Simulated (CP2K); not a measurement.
# GeSiH5 (SMILES [SiH2][GeH3]): PM3

What is the vertical doublet–quartet gap of GeSiH5 at PM3? 

The calculation is run with CP2K 2026.2.

6 further runs of the same task are left out: 6 set aside as unsound or not needed. Runs told in other sessions of the task aren't counted.

## 1. The system as given

GeSiH5 has 7 atoms, charge 0, and is taken as a doublet. As SMILES, `[SiH2][GeH3]`. The coordinates come from a PBE0-D4/def2-TZVP relaxation.

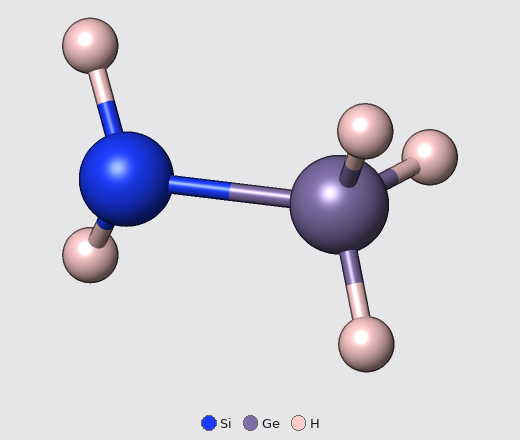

Viewed from a chosen angle; silicon blue, germanium purple, hydrogen pink.

## 2. A single-point energy at PM3

molecule.xyz

```xyz
7

Si    -0.094700    -1.423600    -0.163400
Ge     0.288700     0.914700    -0.097700
H      0.173200    -2.103400     1.133900
H     -1.456400    -1.784700    -0.645400
H      0.037100     1.517100    -1.489000
H     -0.633800     1.622900     0.913200
H      1.746900     1.189100     0.302700
```

job.inp

```
&GLOBAL
  PROJECT_NAME job
  RUN_TYPE ENERGY
  PRINT_LEVEL MEDIUM
&END GLOBAL

&FORCE_EVAL
  METHOD Quickstep
  &DFT
    CHARGE 0
    MULTIPLICITY 2
    UNRESTRICTED_KOHN_SHAM T
    &QS
      METHOD PM3
      EPS_DEFAULT 1.0E-10
      &SE
        &COULOMB
          CUTOFF [angstrom] 50
          RC_RANGE [angstrom] 0
        &END COULOMB
        &EXCHANGE
          CUTOFF [angstrom] 50
          RC_RANGE [angstrom] 0
        &END EXCHANGE
      &END SE
    &END QS
    &POISSON
      PERIODIC NONE
      POISSON_SOLVER ANALYTIC
    &END POISSON
    # SCF settings
    &SCF
      SCF_GUESS ATOMIC
      EPS_SCF 1.0E-06
      MAX_SCF 150
      ADDED_MOS 2
      &DIAGONALIZATION
        ALGORITHM STANDARD
      &END DIAGONALIZATION
      &MIXING
        METHOD DIRECT_P_MIXING
        ALPHA 0.4
      &END MIXING
    &END SCF
    # extra output
    &PRINT
      &MOMENTS
        PERIODIC F
        REFERENCE COM
        MAX_MOMENT 1
      &END MOMENTS
      &MO ON
        ENERGIES T
        OCCUPATION_NUMBERS T
        NDIGITS 6
        &EACH
          QS_SCF 0
        &END EACH
        ADD_LAST NUMERIC
      &END MO
      &HIRSHFELD OFF
      &END HIRSHFELD
    &END PRINT
  &END DFT
  &SUBSYS
    # box in angstrom
    &CELL
      ABC [angstrom] 11.2 11.7 10.6
      PERIODIC NONE
    &END CELL
    &TOPOLOGY
      COORD_FILE_NAME molecule.xyz
      COORD_FILE_FORMAT XYZ
      &CENTER_COORDINATES
      &END CENTER_COORDINATES
    &END TOPOLOGY
  &END SUBSYS
&END FORCE_EVAL
```

Started as:

```console
OMP_NUM_THREADS=1 cp2k.psmp job.inp > job.out
```

Log:

```text
CP2K| version string:                                       CP2K version 2026.2
[...]
 GLOBAL| Method name                                                        CP2K
[...]
 GLOBAL| Run type                                                         ENERGY
[...]
                             - Atoms:                                          7
[...]
                             - Spherical basis functions:                     13
[...]
 Number of electrons:                                                          7
[...]
     1 P_Mix/Diag. 0.40E+00    0.0     0.44008965        -6.2994621950 -6.30E+00
[...]
    30 DIIS/Diag.  0.22E-06    0.0     0.00000043        -8.6197987244 -1.67E-12
  *** SCF run converged in    30 steps ***
  Core-core repulsion energy [eV]:                            310.98756225128722
  Core Hamiltonian energy [eV]:                              -321.31642078657660
  Two-electron integral energy [eV]:                         -448.45558664300984
  Electronic energy [eV]:                                    -545.54421410808152
  Total energy [eV]:                                         -234.55665185679430
  Atomic reference energy [eV]:                               237.04852340839969
  Heat of formation [kcal/mol]:                                57.46392765960049
[...]
 SE_DIPOLE| Moment [Debye]          0.35833807       0.65413507      -0.21376741
 SE_DIPOLE| Derivative [a.u.]       0.00000000       0.00000000       0.00000000
 ENERGY| Total FORCE_EVAL ( QS ) energy [hartree]             -8.619798724432766
[...]
```

Run time: 0.97 s. Hardware: 1 thread of AMD EPYC 7B13 (Zen 3), shared host; peak memory 0.18 GiB.

## 3. The quartet at the same level

molecule.xyz is that of step 2.

qs.inp

```
&FORCE_EVAL
   METHOD Quickstep
   &DFT
      CHARGE 0
      MULTIPLICITY 4
      UKS T
      ! Quickstep
      &QS
         METHOD PM3
         EPS_DEFAULT 1.0E-10
         &SE
            &COULOMB
               CUTOFF [angstrom] 50
               RC_RANGE [angstrom] 0
            &END
            &EXCHANGE
               CUTOFF [angstrom] 50
               RC_RANGE [angstrom] 0
            &END
         &END
      &END
      &POISSON
         PERIODIC NONE
         POISSON_SOLVER ANALYTIC
      &END
      &SCF
         SCF_GUESS ATOMIC
         EPS_SCF 1.0E-06
         MAX_SCF 150
         ADDED_MOS 2
         &DIAGONALIZATION
            ALGORITHM STANDARD
         &END
         &MIXING
            METHOD DIRECT_P_MIXING
            ALPHA 0.4
         &END
      &END
      &PRINT
         &MOMENTS
            PERIODIC F
            REFERENCE COM
            MAX_MOMENT 1
         &END
         &MO ON
            ENERGIES T
            OCCUPATION_NUMBERS T
            NDIGITS 6
            &EACH
               QS_SCF 0
            &END
            ADD_LAST NUMERIC
         &END
         &HIRSHFELD OFF
         &END
      &END
   &END
   &SUBSYS
      ! box in angstrom
      &CELL
         ABC [angstrom] 11.2 11.7 10.6
         PERIODIC NONE
      &END
      &TOPOLOGY
         COORD_FILE_NAME molecule.xyz
         COORD_FILE_FORMAT XYZ
         &CENTER_COORDINATES
         &END
      &END
   &END
&END

&GLOBAL
   PROJECT qs
   RUN_TYPE ENERGY
   PRINT_LEVEL MEDIUM
&END
```

Started as:

```console
OMP_NUM_THREADS=1 cp2k.psmp -i qs.inp -o qs.out
```

Log:

```text
CP2K| version string:                                       CP2K version 2026.2
[...]
 GLOBAL| Method name                                                        CP2K
[...]
 GLOBAL| Run type                                                         ENERGY
[...]
                             - Atoms:                                          7
[...]
                             - Spherical basis functions:                     13
[...]
 Number of electrons:                                                          8
[...]
     1 P_Mix/Diag. 0.40E+00    0.0     0.44921274        -6.2994621950 -6.30E+00
[...]
    32 DIIS/Diag.  0.17E-06    0.0     0.00000065        -8.5250482235  1.56E-12
  *** SCF run converged in    32 steps ***
  Core-core repulsion energy [eV]:                            310.98756225128722
  Core Hamiltonian energy [eV]:                              -317.28804783416103
  Two-electron integral energy [eV]:                         -451.35574804747341
  Electronic energy [eV]:                                    -542.96592185789780
  Total energy [eV]:                                         -231.97835960661052
  Atomic reference energy [eV]:                               237.04852340839969
  Heat of formation [kcal/mol]:                               116.92076413033233
[...]
 SE_DIPOLE| Moment [Debye]         -0.10478158      -0.11361247       0.07342700
 SE_DIPOLE| Derivative [a.u.]       0.00000000       0.00000000       0.00000000
 ENERGY| Total FORCE_EVAL ( QS ) energy [hartree]             -8.525048223547726
[...]
```

Run time: 0.97 s. Hardware: 1 thread of AMD EPYC 7B13 (Zen 3), shared host; peak memory 0.19 GiB.

## 4. Outcome

Level: PM3.

```
                                        quantity           value
                           doublet: total energy     -8.61980 Eh
                          doublet: dipole moment          0.78 D
     doublet: HOMO energy (highest over α and β)        -8.53 eV
      doublet: LUMO energy (lowest over α and β)        -2.08 eV
                      doublet: heat of formation   57.5 kcal/mol
                           quartet: total energy     -8.52505 Eh
                          quartet: dipole moment          0.17 D
     quartet: HOMO energy (highest over α and β)        -7.70 eV
      quartet: LUMO energy (lowest over α and β)        -4.25 eV
                      quartet: heat of formation  116.9 kcal/mol
vertical energy of the quartet above the doublet        2.578 eV
```

What this shows: At this shape the quartet lies 2.58 eV (249 kJ/mol) above the doublet.
